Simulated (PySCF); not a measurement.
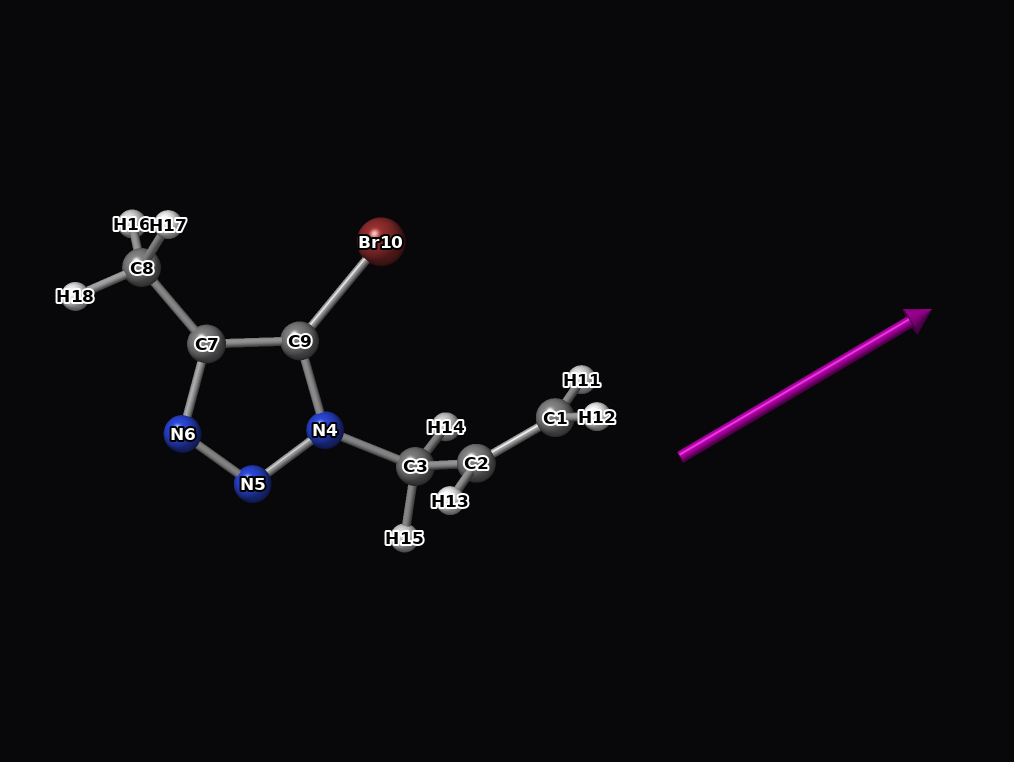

The arrow beside the molecule shows the direction of the dipole moment, from the negative to the positive end (its length means nothing). The computed structure is the end point of a GFN2-xTB optimisation. No frequency run is at hand to confirm it as a minimum. Level of theory: PBE0/pcSseg-1, gas phase (PySCF 2.14.0).

Question: Estimate the dipole moment.

Answer: 3.57 D; it points from the side of H18 to the side of H11 (the outermost atoms at the two ends).

The geometry is semi-empirical. Around Br such bond lengths and angles can be off by a tenth of an ångström or more and by several degrees, and values that hang on the shape move with them.

The PBE0/pcSseg-1 NMR shielding run behind this (18 atoms in its input) took 71 s of wall time on one thread of Arm Neoverse V1, with a peak memory of 1.1 GiB. The host was shared with other jobs.
